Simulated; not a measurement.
C₂H₅AlFGa

Input

```
crystal:
  periodic: [false, false, false]
  atoms:
    - {symbol: C, position_ang: [0.428215, -1.213558, 2.025553]}
    - {symbol: C, position_ang: [0.491693, -0.319005, 1.046193]}
    - {symbol: F, position_ang: [1.420895, 0.669856, 1.151947]}
    - {symbol: Ga, position_ang: [-0.651494, -0.283243, -0.569689]}
    - {symbol: Al, position_ang: [-0.333202, 1.538996, -2.272010]}
    - {symbol: H, position_ang: [1.086868, -1.172837, 2.888143]}
    - {symbol: H, position_ang: [-0.300727, -2.011154, 1.968156]}
    - {symbol: H, position_ang: [-1.682129, -1.477266, -0.581518]}
    - {symbol: H, position_ang: [-1.136492, 2.908843, -2.167864]}
    - {symbol: H, position_ang: [0.676353, 1.359339, -3.488912]}
basis:
  gaussian: {orbitals: def2-TZVPP}
hamiltonian: {xc: pbe0, dispersion: d4}
output: {orbitals: {seedname: orbitals}}
```

Command:

```sh
dft run in.yaml --threads 4 --pin off --events-out ev --progress --plain --max-ram 10444MiB
```

Geometry: PBE0-D4/def2-TZVP.

Computed with RKS PBE0-D4/def2-TZVPP.

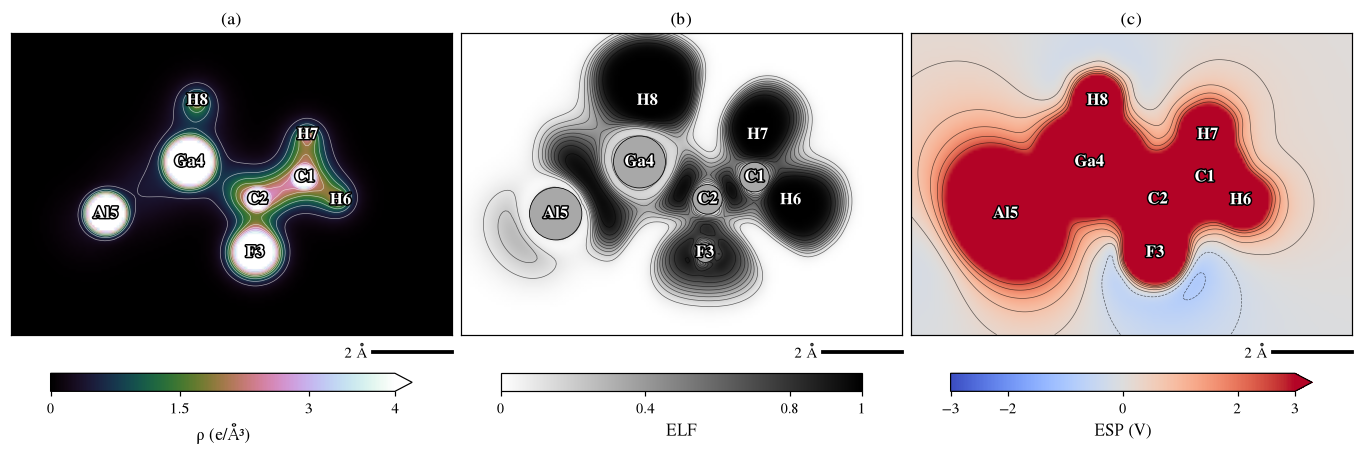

Figure 1. (a) total electron density; (b) electron localisation function; (c) electrostatic potential on the plane of atoms C1, C2 and Ga4. Grey discs cover the atomic cores in the ELF map.

Q: Read the bonding off the picture.

A: The section cuts through C, F, Ga, Al and H sites.
C–C (1.33 Å): ρ is about 2.4 e/Å³ halfway; the ELF peaks at about 0.95 between the atoms; a short, multiple covalent bond.
C–F (1.36 Å): ρ at the midpoint is about 2.2 e/Å³, with its minimum of 1.7 e/Å³ about 0.5 Å from C; the ELF peaks at about 0.85 between the atoms, as expected for a polar covalent bond.
C–Ga (1.98 Å): the density is about 0.78 e/Å³ at the midpoint; the ELF peaks at about 0.95 in the valence shell of C, 0.7 Å from its nucleus, and is about 0.55 at the midpoint.
Al–Ga (2.51 Å): ρ at the midpoint is about 0.44 e/Å³, with its minimum of 0.4 e/Å³ about 0.9 Å from Al; the ELF peaks at about 0.95 between the atoms, as expected for a covalent bond.
C–H (1.08 Å): ρ at the midpoint is about 2 e/Å³; the ELF climbs to about 1 towards the hydrogen, as it does in any bond to H; a covalent bond by its length.
The ELF also peaks beside F3, away from the bonds: lone-pair regions.
In this plane, outside the dense part of the molecule, the potential is most negative (−0.9 V) near F3.

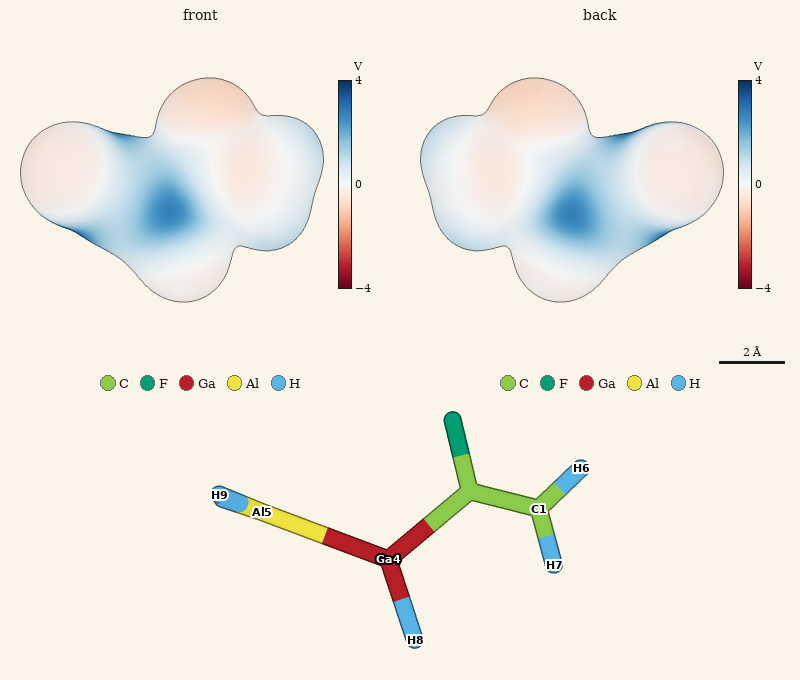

Figure 2. The molecular electrostatic potential painted on the density surface at 0.002 e/bohr³, seen from the front and from behind; red is negative and blue positive. The bare structure is drawn below in the same view.

Q: Where is the surface potential most negative and most positive?

A: The most negative region (about −0.8 V, or −18 kcal/mol for a unit charge) lies over F3, the most positive (about +3.8 V, or +88 kcal/mol for a unit charge) over Al5.

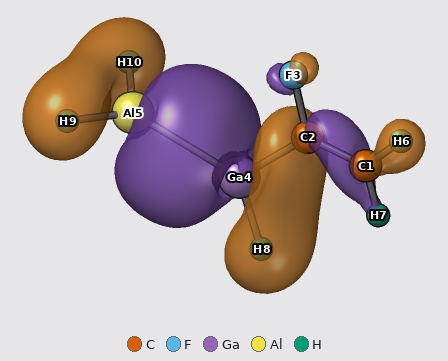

Figure 3. The HOMO at ±0.08 Å⁻³ᐟ² (orange and purple are the two phases), seen at a tilt.

Q: Describe this orbital and give its energy.

A: Its weight (Hirshfeld) is mainly on Ga4 (about 35 %), Al5 (about 35 %), C2 (about 10 %), H8 (about 5 %), H9 (about 5 %) and H10 (about 5 %). Its energy is −7.13 eV.

Time and hardware: the PBE0-D4/def2-TZVPP single point behind this (10 atoms in its input) needed 5.5 s on 4 threads of Arm Neoverse V1. The host was shared, so the time is rough. The program was a development build.
